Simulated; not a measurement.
**How fast states decay through Cd2I2BrF**

Wanted: the relaxed cell of Cd2I2BrF, its band edges and its decay constants. It is built by putting F for part of the Br in the CdIBr structure of space group R3m, with the volume rescaled by atomic radii. The parent structure comes from the Materials Project.

Program: an electronic-structure code. Level of theory: PBE DFT, plane waves, PAW files, in the first sound run; inputs show where later runs differ. Results are calculated unless marked as measured.

The structure was built from a prototype and need not be the compound's stable phase.

### 1. Starting point

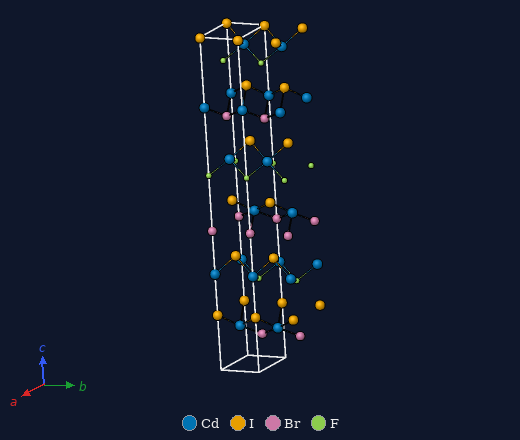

Start, viewed from a free direction; cadmium blue, iodine orange, bromine pink, fluorine green. 1×2×1 cells are drawn. This picture shows the conventional cell, with its axes. Bonds to atoms that aren't drawn are left out. Some periodic images of atoms are drawn too.

### 2. Cell and atoms at rest

The substituted atoms don't fit the parent's cell, so cell and atoms relax together. A small smearing keeps the run stable in case the gap closes on the way.

Contents of input.yaml:

```yaml
crystal:
  lattice:
    - [2.0063583629, 1.1583715409, 13.0135282979]
    - [-2.0063583629, 1.1583715409, 13.0135282979]
    - [0.0, -2.3167430818, 13.0135282979]
  atoms:
    - { symbol: Cd, position: [0.71197088, 0.71197088, 0.71197088] }
    - { symbol: Cd, position: [0.21185193, 0.21185193, 0.21185193] }
    - { symbol: I, position: [0.00233089, 0.00233089, 0.00233089] }
    - { symbol: I, position: [0.83550779, 0.83550779, 0.83550779] }
    - { symbol: Br, position: [0.58240135, 0.58240135, 0.58240135] }
    - { symbol: F, position: [0.41593715, 0.41593715, 0.41593715] }
kpoints:
  mp_grid: { grid: [6, 6, 6] }
scf:
  occupations: { method: gaussian, width: 0.03 }
hamiltonian:
  xc: pbe
output:
  forces: true
  stress: true
relax:
  f_tol: 0.02
  max_steps: 60
  cell: {}
```

Command:

```sh
$ dft run input.yaml --threads 2 --pin off --max-ram 4096MiB --backend cpu --events-out ev --progress --plain --runs-dir out
```

Numbers of over 12 decimals in the logs are rounded to 6 here.

The log of the run:

```text
basis.fft_grid_basis auto: the FFT boxes are laid along the combinations [[1, 0, -1], [0, 1, -1], [0, 0, 1]] of the cell's own vectors, 4.013, 4.013 and 13.218 Å long. The dense box has 27×27×90 points. Along the cell's own vectors, as sized, it would have 90×90×90, 11.11 times as many. Of the 6 symmetry operations that the crystal satisfies within crystal.symmetry.tolerance (time reversal apart; of a slab, those tha [...]
Engine: dft, aarch64-unknown-linux-gnu
Pseudopotentials: kind: paw
Pseudopotential: Cd, paw, valence charge 20, recommended cutoff 420 eV (normal), Cd.paw
Pseudopotential: I, paw, valence charge 17, recommended cutoff 420 eV (normal), I.paw
Pseudopotential: Br, paw, valence charge 7, recommended cutoff 420 eV (normal), Br.paw
Pseudopotential: F, paw, valence charge 7, recommended cutoff 420 eV (normal), F.paw
Functional definition: PBE
  parameter kappa = 0.804
  parameter beta = 0.066725
  exchange = pbe_x(kappa = kappa, mu = beta*pi^2/3)
  correlation = pbe_c(beta = beta)
Crystal: 6 atoms, lattice volume = 181.469 Å³
Basis set: ecut = 420 eV, 3571 PW (Γ), FFT grids on a1−a3, a2−a3, a3, exchange–correlation on 54×54×180 points (8 copies of the dense FFT grid, shifted against one another)
Bands: 53, of which v1, the nominal top of the filled ones, is band 44 counted from 1 (43 counted from 0)
Symmetry: 6 space group operations
Space group: R3m (ITA 160), of the structure as read, at distance tolerance 5.7e-5 Å
k-points: 32 of 216 (time reversal used)
Non-local potential: Cd, projectors of the file, l = 0: 3, l = 1: 2, l = 2: 2, l = 3: 1
Non-local potential: I, projectors of the file, l = 0: 2, l = 1: 2, l = 2: 2, l = 3: 2
Non-local potential: Br, projectors of the file, l = 0: 2, l = 1: 2, l = 2: 2
Non-local potential: F, projectors of the file, l = 0: 2, l = 1: 2, l = 2: 1
PAW form: soft (Blöchl's): semilocal exchange-correlation on the pseudo side does not see the compensation charge
PAW one-centre angular grid: Cd, 590 points (default); XC on 64 Gauss nodes
PAW one-centre angular grid: I, 590 points (default); XC on 64 Gauss nodes
PAW one-centre angular grid: Br, 110 points (default); XC on 64 Gauss nodes
PAW one-centre angular grid: F, 110 points (default); XC on 64 Gauss nodes
Initial density: superposition of atomic densities (neutral atoms: chi_scale 0, normalization atom), corrected by the library's trained network
Initial wavefunctions: pseudopotential atomic-orbital guess
Functional: x = pbe(κ = 0.804, μ = 0.219515), c = pbe(β = 0.066725)
SCF iter   1: F=—  HF=-35128.498035 eV  |F-HF|=—  |Δ(HF+E_count)|=         —  Δρ=1.67e-3  dr2=2.48e-2  ethr=1.77e-3  ⟨swp⟩=8.6  Hψ=7239  notcnv=0  defer=9
preconditioner: auto → Resta (q_TF=auto, 2.418 Å⁻¹)  ε∞=3.7  [insulator: Δε(μ)=1.640 eV  Ē_g=12.012 eV  σ=0.030 eV  W_gap=1.00  n_scr=46 (ndim 8)  ℏωp=19.9 eV  f_vac=0.185  D(μ)=0.00/eV (n_scr^D=0)  ε∞_Penn≈3.7]
SCF iter   2: F=—  HF=-35128.496130 eV  |F-HF|=—  |Δ(HF+E_count)|=   1.91e-3  Δρ=1.34e-3  dr2=8.17e-3  ethr=2.82e-5  ⟨swp⟩=2.3  Hψ=2932  notcnv=0  defer=150
SCF iter   3: F=—  HF=-35128.494390 eV  |F-HF|=—  |Δ(HF+E_count)|=   1.74e-3  Δρ=8.40e-4  dr2=3.51e-3  ethr=9.29e-6  ⟨swp⟩=2.0  Hψ=2487  notcnv=0  defer=150
SCF iter   4: F=—  HF=-35128.493455 eV  |F-HF|=—  |Δ(HF+E_count)|=   9.35e-4  Δρ=5.93e-4  dr2=8.79e-4  ethr=3.99e-6  ⟨swp⟩=2.0  Hψ=2511  notcnv=0  defer=150
SCF iter   5: F=—  HF=-35128.493249 eV  |F-HF|=—  |Δ(HF+E_count)|=   2.06e-4  Δρ=1.90e-4  dr2=1.33e-4  ethr=9.99e-7  ⟨swp⟩=2.0  Hψ=2403  notcnv=0  defer=150
SCF iter   6: F=—  HF=-35128.493239 eV  |F-HF|=—  |Δ(HF+E_count)|=   9.49e-6  Δρ=5.00e-5  dr2=8.50e-6  ethr=1.51e-7  ⟨swp⟩=2.0  Hψ=2226  notcnv=0  defer=148
SCF iter   7: F=—  HF=-35128.493276 eV  |F-HF|=—  |Δ(HF+E_count)|=   3.71e-5  Δρ=2.17e-5  dr2=1.04e-6  ethr=9.66e-9  ⟨swp⟩=2.9  Hψ=2985  notcnv=0  defer=147
SCF iter   8: F=—  HF=-35128.493277 eV  |F-HF|=—  |Δ(HF+E_count)|=   4.58e-7  Δρ=9.51e-6  dr2=1.55e-7  ethr=1.18e-9  ⟨swp⟩=2.0  Hψ=2797  notcnv=0  defer=147
SCF iter   9: F=-35128.493277 eV  HF=-35128.493277 eV  |F-HF|=6.69e-9  |Δ(HF+E_count)|=   4.97e-8  Δρ=2.33e-6  dr2=1.09e-8  ethr=1.14e-10  ⟨swp⟩=5.0  Hψ=5667  notcnv=0
SCF 1 converged in 9 iterations: F = -35128.493277 eV  dr2 = 1.09e-8
  greatest PAW one-centre occupation: 1.000 electrons in one spin orbital (limit 2), on the Cd atom at site 1 (counted from 0), in its partial waves of l = 0
relax step   1: F+E_penalty+E_count = -35128.49327701 eV  Δ(F+E_penalty+E_count) = +0.000e0 eV  max|allowed force component| = 1.825e0 eV/Å  Δτ_max = 0.0000 Å  P = +2.409 GPa  Ω = 181.469 Å³  (9 SCF iters, dr2 threshold 1.00e-7 eV, accepted)
Crystal: 6 atoms, lattice volume = 184.987 Å³
Basis set: ecut = 420 eV, 3625 PW (Γ), FFT grids on a1−a3, a2−a3, a3, exchange–correlation on 54×54×180 points (8 copies of the dense FFT grid, shifted against one another)
Initial density: handed on by an earlier stage of this run
Initial wavefunctions: those handed on with the density
iter 1 solved again at ethr=9.54e-4 eV; its pass at ethr=3.10e-3 eV (dr2=8.40e-1 eV) is discarded
SCF iter   1: F=—  HF=-35129.389604 eV  |F-HF|=—  |Δ(HF+E_count)|=         —  Δρ=2.32e-2  dr2=8.52e-1  ethr=9.54e-4  ⟨swp⟩=1.8  Hψ=8020  notcnv=0
preconditioner: auto → Resta (q_TF=auto, 2.411 Å⁻¹)  ε∞=3.7  [insulator: Δε(μ)=1.423 eV  Ē_g=11.921 eV  σ=0.030 eV  W_gap=1.00  n_scr=50 (ndim 8)  ℏωp=19.7 eV  f_vac=0.178  D(μ)=0.00/eV (n_scr^D=0)  ε∞_Penn≈3.7]
SCF iter   2: F=—  HF=-35129.122186 eV  |F-HF|=—  |Δ(HF+E_count)|=   2.67e-1  Δρ=9.57e-3  dr2=1.34e-1  ethr=9.54e-4  ⟨swp⟩=3.0  Hψ=2747  notcnv=0
SCF iter   3: F=—  HF=-35129.083648 eV  |F-HF|=—  |Δ(HF+E_count)|=   3.85e-2  Δρ=4.72e-3  dr2=2.80e-2  ethr=1.52e-4  ⟨swp⟩=3.0  Hψ=3033  notcnv=0  defer=154
SCF iter   4: F=—  HF=-35129.078616 eV  |F-HF|=—  |Δ(HF+E_count)|=   5.03e-3  Δρ=1.53e-3  dr2=3.16e-3  ethr=3.19e-5  ⟨swp⟩=2.0  Hψ=2504  notcnv=0  defer=154
SCF iter   5: F=—  HF=-35129.078507 eV  |F-HF|=—  |Δ(HF+E_count)|=   1.09e-4  Δρ=3.68e-4  dr2=5.09e-4  ethr=3.59e-6  ⟨swp⟩=2.0  Hψ=2599  notcnv=0  defer=154
SCF iter   6: F=—  HF=-35129.078559 eV  |F-HF|=—  |Δ(HF+E_count)|=   5.24e-5  Δρ=1.17e-4  dr2=6.85e-5  ethr=5.78e-7  ⟨swp⟩=2.0  Hψ=2084  notcnv=0  defer=154
SCF iter   7: F=—  HF=-35129.078580 eV  |F-HF|=—  |Δ(HF+E_count)|=   2.11e-5  Δρ=4.85e-5  dr2=6.51e-6  ethr=7.78e-8  ⟨swp⟩=2.0  Hψ=2432  notcnv=0  defer=154
SCF iter   8: F=—  HF=-35129.078582 eV  |F-HF|=—  |Δ(HF+E_count)|=   1.75e-6  Δρ=1.58e-5  dr2=6.67e-7  ethr=7.39e-9  ⟨swp⟩=2.0  Hψ=2690  notcnv=0  defer=154
[...]
SCF iter   6: F=—  HF=-35129.168278 eV  |F-HF|=—  |Δ(HF+E_count)|=   5.55e-5  Δρ=7.25e-5  dr2=1.77e-5  ethr=1.67e-7  ⟨swp⟩=2.0  Hψ=2344  notcnv=0  defer=59
SCF iter   7: F=—  HF=-35129.168289 eV  |F-HF|=—  |Δ(HF+E_count)|=   1.13e-5  Δρ=3.38e-5  dr2=2.03e-6  ethr=2.01e-8  ⟨swp⟩=2.0  Hψ=2279  notcnv=0  defer=59
SCF iter   8: F=-35129.168290 eV  HF=-35129.168290 eV  |F-HF|=2.66e-7  |Δ(HF+E_count)|=   7.16e-7  Δρ=7.69e-6  dr2=1.57e-7  ethr=6.82e-10  ⟨swp⟩=5.0  Hψ=5991  notcnv=0
SCF 3 converged in 8 iterations: F = -35129.168290 eV  dr2 = 1.57e-7
relax step   3: F+E_penalty+E_count = -35129.16828982 eV  Δ(F+E_penalty+E_count) = -8.971e-2 eV  max|allowed force component| = 5.633e-1 eV/Å  Δτ_max = 0.1582 Å  P = -0.059 GPa  Ω = 184.158 Å³  energy of the carried Pulay correction = -1.635e-3 eV  (8 SCF iters, dr2 threshold 6.00e-7 eV, accepted)
[...]
relax step   4: F+E_penalty+E_count = -35129.24481337 eV  Δ(F+E_penalty+E_count) = -7.652e-2 eV  max|allowed force component| = 1.277e-1 eV/Å  Δτ_max = 0.1940 Å  P = -0.027 GPa  Ω = 188.957 Å³  energy of the carried Pulay correction = -4.494e-3 eV  (8 SCF iters, dr2 threshold 6.00e-7 eV, accepted)
[...]
relax step   5: F+E_penalty+E_count = -35129.25163148 eV  Δ(F+E_penalty+E_count) = -6.818e-3 eV  max|allowed force component| = 6.723e-2 eV/Å  Δτ_max = 0.0569 Å  P = -0.068 GPa  Ω = 188.241 Å³  energy of the carried Pulay correction = -4.072e-3 eV  (8 SCF iters, dr2 threshold 6.00e-7 eV, accepted)
[...]
relax step   6: F+E_penalty+E_count = -35129.26589663 eV  Δ(F+E_penalty+E_count) = -1.427e-2 eV  max|allowed force component| = 6.039e-2 eV/Å  Δτ_max = 0.1936 Å  P = +0.025 GPa  Ω = 185.934 Å³  energy of the carried Pulay correction = -2.702e-3 eV  (9 SCF iters, dr2 threshold 2.82e-7 eV, accepted)
[...]
relax step   7: F+E_penalty+E_count = -35129.26677591 eV  Δ(F+E_penalty+E_count) = -8.793e-4 eV  max|allowed force component| = 4.278e-2 eV/Å  Δτ_max = 0.0334 Å  P = +0.011 GPa  Ω = 186.551 Å³  energy of the carried Pulay correction = -3.070e-3 eV  (7 SCF iters, dr2 threshold 2.28e-7 eV, accepted)
[...]
relax step   8: F+E_penalty+E_count = -35129.26649717 eV  Δ(F+E_penalty+E_count) = +2.787e-4 eV  max|allowed force component| = 4.404e-2 eV/Å  Δτ_max = 0.0112 Å  P = -0.027 GPa  Ω = 187.340 Å³  energy of the carried Pulay correction = -3.539e-3 eV  (7 SCF iters, dr2 threshold 1.14e-7 eV, accepted)
[...]
relax step   9: F+E_penalty+E_count = -35129.26704121 eV  Δ(F+E_penalty+E_count) = -5.440e-4 eV  max|allowed force component| = 4.360e-3 eV/Å  Δτ_max = 0.0076 Å  P = -0.007 GPa  Ω = 186.951 Å³  energy of the carried Pulay correction = -3.308e-3 eV  (6 SCF iters, dr2 threshold 1.21e-7 eV, accepted)
Basis set: ecut = 420 eV, 3625 PW (Γ), FFT grids on a1−a3, a2−a3, a3, exchange–correlation on 60×60×180 points (8 copies of the dense FFT grid, shifted against one another)
Initial wavefunctions: pseudopotential atomic-orbital guess (no wavefunctions were taken with the density)
iter 1 solved again at ethr=1.88e-6 eV; its pass at ethr=3.10e-3 eV (dr2=1.66e-3 eV) is discarded
SCF iter   1: F=—  HF=-35129.256420 eV  |F-HF|=—  |Δ(HF+E_count)|=         —  Δρ=5.17e-4  dr2=2.15e-5  ethr=1.88e-6  ⟨swp⟩=3.5  Hψ=11578  notcnv=0
preconditioner: auto → Resta (q_TF=auto, 2.406 Å⁻¹)  ε∞=3.7  [insulator: Δε(μ)=1.256 eV  Ē_g=11.914 eV  σ=0.030 eV  W_gap=1.00  n_scr=44 (ndim 8)  ℏωp=19.6 eV  f_vac=0.189  D(μ)=0.00/eV (n_scr^D=0)  ε∞_Penn≈3.7]
SCF iter   2: F=—  HF=-35129.266913 eV  |F-HF|=—  |Δ(HF+E_count)|=   1.05e-2  Δρ=2.59e-4  dr2=6.99e-6  ethr=2.45e-8  ⟨swp⟩=3.0  Hψ=3259  notcnv=0
SCF iter   3: F=—  HF=-35129.270514 eV  |F-HF|=—  |Δ(HF+E_count)|=   3.60e-3  Δρ=1.13e-4  dr2=1.16e-6  ethr=7.95e-9  ⟨swp⟩=2.6  Hψ=2719  notcnv=0
SCF iter   4: F=—  HF=-35129.271396 eV  |F-HF|=—  |Δ(HF+E_count)|=   8.82e-4  Δρ=7.44e-6  dr2=4.54e-8  ethr=1.32e-9  ⟨swp⟩=2.1  Hψ=2530  notcnv=0
SCF iter   5: F=—  HF=-35129.271399 eV  |F-HF|=—  |Δ(HF+E_count)|=   2.87e-6  Δρ=1.61e-6  dr2=8.83e-9  ethr=5.16e-11  ⟨swp⟩=2.2  Hψ=2512  notcnv=0
SCF iter   6: F=—  HF=-35129.271399 eV  |F-HF|=—  |Δ(HF+E_count)|=   2.02e-8  Δρ=5.91e-7  dr2=1.59e-9  ethr=1.00e-11  ⟨swp⟩=2.0  Hψ=2434  notcnv=0
SCF iter   7: F=—  HF=-35129.271399 eV  |F-HF|=—  |Δ(HF+E_count)|=   3.10e-9  Δρ=2.14e-7  dr2=1.53e-10  ethr=1.81e-12  ⟨swp⟩=2.0  Hψ=2468  notcnv=0
SCF iter   8: F=-35129.271399 eV  HF=-35129.271399 eV  |F-HF|=2.18e-11  |Δ(HF+E_count)|=  2.62e-10  Δρ=6.92e-8  dr2=1.23e-11  ethr=1.00e-12  ⟨swp⟩=5.0  Hψ=5837  notcnv=0
SCF 10 converged in 8 iterations: F = -35129.271399 eV  dr2 = 1.23e-11
relax step  10: F+E_penalty+E_count = -35129.27139870 eV  Δ(F+E_penalty+E_count) = -4.357e-3 eV  max|allowed force component| = 4.433e-3 eV/Å  Δτ_max = 0.0000 Å  P = +0.022 GPa  Ω = 186.951 Å³  stress off target by 3.43e-2 GPa  SCF on the basis re-selected at this cell (its energy is not comparable with the rows above)  (8 SCF iters)
basis re-selected at this cell: Δ(F+E_penalty+E_count) = -4.357e-3 eV, ΔP = +0.030 GPa vs the last step (what re-selecting the basis moved, of the pressure what is left beyond the Pulay correction that the steps carried, after the strain that the cell walked since its last selection, with what the two solves' SCF thresholds leave and, on support functions, any second-order correction that the steps lacked; it is no measure of the basis error at this ecutwfc). The dense FFT grid was sized anew with the basis: this SCF ran on 30×30×90 points, the steps before it on 27×27×90, so part of this shift can come from that change (see relax.cell in the input reference). [rest of the remark cut]
SCF converged after 8 iterations
Free energy (F): -35129.271399 eV
Harris-Foulkes:  -35129.271399 eV  (|F-HF|=2.18e-11)
Internal energy: -35129.271399 eV  (E = F + TS)
E sigma→0 (E₀):  -35129.271399 eV
Fermi energy:    6.094618 eV
--- Per-component energies (eV) ---
  E_band       = -1901.751676
  E_kinetic    = 1723.584848
  E_local      = -16224.967471  (includes V_loc(G=0)·N_el)
  E_nonlocal   = 31.840184
  E_hartree    = 7732.760325
  E_xc         = -950.969023
  E_vxc        = -902.288818  (∫ρ·V_xc dr)
  E_paw        = -20248.855812  (= ΣΔE_a)
  E_vpaw       = -1995.443196  (= ΣTr[D̂ρ^β])
  E_aug_tail   = 0.002106  (compensation charges beyond the density's cutoff)
  E_ewald      = -7192.666556
  E_smearing   = -0.000000  (= −TS)
  E_closure    = 0.000000  (closes the sum)
  Σ components = -35129.271399   (vs F -35129.271399, Δ=0.00e0)
--- Forces (eV/Å), atoms counted from 1 ---
  atom   1  Cd     0.00000000     0.00000000     0.00376088
  atom   2  Cd     0.00000000    -0.00000000    -0.00443283
  atom   3  I      0.00000000     0.00000000    -0.00096758
  atom   4  I      0.00000000    -0.00000000     0.00075996
  atom   5  Br    -0.00000000     0.00000000     0.00259627
  atom   6  F      0.00000000    -0.00000000    -0.00171741
  max |Σ_I F_I| component: 7.14e-7 eV/Å
--- Stress (GPa, compression-positive) ---
        0.034274       0.000000      -0.000000
        0.000000       0.034274       0.000000
       -0.000000       0.000000      -0.002002
  P = ⅓ Tr σ = 0.0222 GPa (0.222 kbar)
--- Relaxed structure (9 steps of the walk, 9 accepted, 1 SCFs on fresh bases) ---
  F+E_penalty+E_count = -35129.27139870 eV   max|allowed force component| = 4.433e-3 eV/Å   (the final SCF, on the basis selected at the relaxed cell)
  cell:  # Å, volume = 186.9513 Å³
    - [2.058056, 1.188219, 12.741583]
    - [-2.058056, 1.188219, 12.741583]
    - [0, -2.376438, 12.741583]
  atoms:
    - { symbol: Cd, position: [0.729890, 0.729890, 0.729890] }
    - { symbol: Cd, position: [0.201082, 0.201082, 0.201082] }
    - { symbol: I, position: [0.017164, 0.017164, 0.017164] }
    - { symbol: I, position: [0.820654, 0.820654, 0.820654] }
    - { symbol: Br, position: [0.574733, 0.574733, 0.574733] }
    - { symbol: F, position: [0.416478, 0.416478, 0.416478] }
```

The job ended after 94 s (2 threads of Arm Neoverse V2, shared host; peak memory 0.58 GiB).

The steps of the relaxation:

| step | energy less that of the first step (eV) | largest force component (eV/Å) | pressure (GPa) | volume (Å³) |
| --- | --- | --- | --- | --- |
| 1 | 0.0000 | 1.8252 | 2.41 | 181.47 |
| 2 | -0.5853 | 0.7768 | 0.26 | 184.99 |
| 3 | -0.6750 | 0.5633 | -0.06 | 184.16 |
| 4 | -0.7515 | 0.1277 | -0.03 | 188.96 |
| 5 | -0.7584 | 0.0672 | -0.07 | 188.24 |
| 6 | -0.7726 | 0.0604 | 0.03 | 185.93 |
| 7 | -0.7735 | 0.0428 | 0.01 | 186.55 |
| 8 | -0.7732 | 0.0440 | -0.03 | 187.34 |
| 9 | -0.7738 | 0.0044 | -0.01 | 186.95 |
| 10* | -0.7781 | 0.0044 | 0.02 | 186.95 |

Relaxation steps marked * repeat the geometry before them on a plane-wave basis chosen anew for their cell, so energy and pressure can jump there.

The run keeps the 6 symmetry operations that it works with, so distortions that break them were not tested.

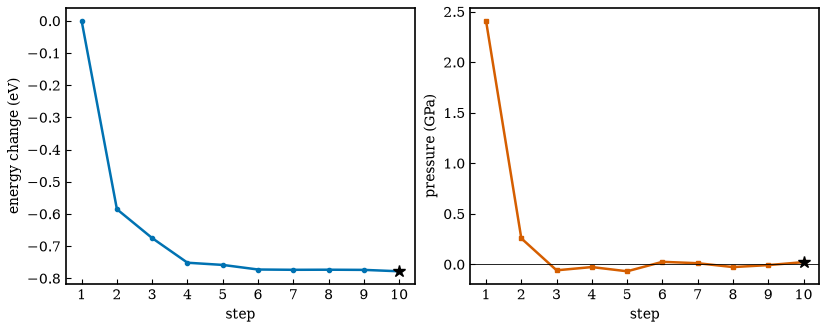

Energy and pressure along the relaxation. Stars mark steps on a basis chosen anew.

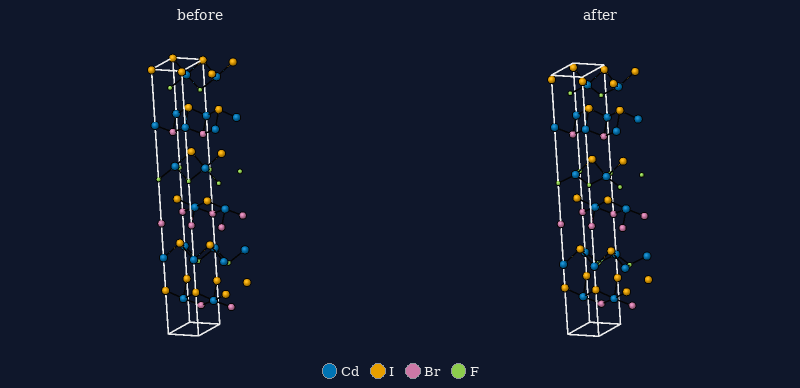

The structure before and after the relaxation, drawn at the same scale. Bonds to atoms that aren't drawn are left out.

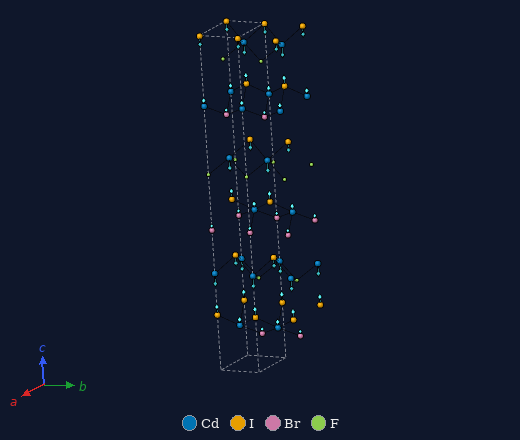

Displacements in the relaxation, exaggerated, measured against the changing cell; the longest in the cell stands for 0.68 Å. Bonds to atoms that aren't drawn are left out. 1×2×1 conventional cells are drawn. Some periodic images of atoms are drawn too.

| conventional cell, symmetrised | before | after | change |
| --- | --- | --- | --- |
| a (Å) | 4.013 | 4.116 | +2.6 % |
| b (Å) | 4.013 | 4.116 | +2.6 % |
| c (Å) | 39.041 | 38.225 | -2.1 % |
| volume (Å³/atom) | 30.24 | 31.16 | +3.0 % |

The atoms that moved most (Å, as changes of fractional coordinates times the final cell):

| atom | dx | dy | dz | length |
| --- | --- | --- | --- | --- |
| Cd1 | 0.000 | 0.000 | 0.685 | 0.685 |
| I4 | 0.000 | 0.000 | -0.568 | 0.568 |
| I3 | 0.000 | 0.000 | 0.567 | 0.567 |
| Cd2 | 0.000 | 0.000 | -0.412 | 0.412 |
| Br5 | 0.000 | 0.000 | -0.293 | 0.293 |
| F6 | 0.000 | 0.000 | 0.021 | 0.021 |

Numbers from this step:

* free energy: -35129.2714 eV
* Fermi energy: 6.095 eV
* pressure: 0.02218 GPa

The largest force component on a free atom ends at 0.0044 eV/Å.

(Continued in part 2 of 3.)

[Logs are printed without paths, hosts, clocks, repeated set-up lines and the standing remarks that a program may print on its own settings, such as how far it seeks lower states.]

[Hosts, paths, dates, database ids (printed as entryN), source tags and the programs' standing remarks are cut or masked in the printed files.]
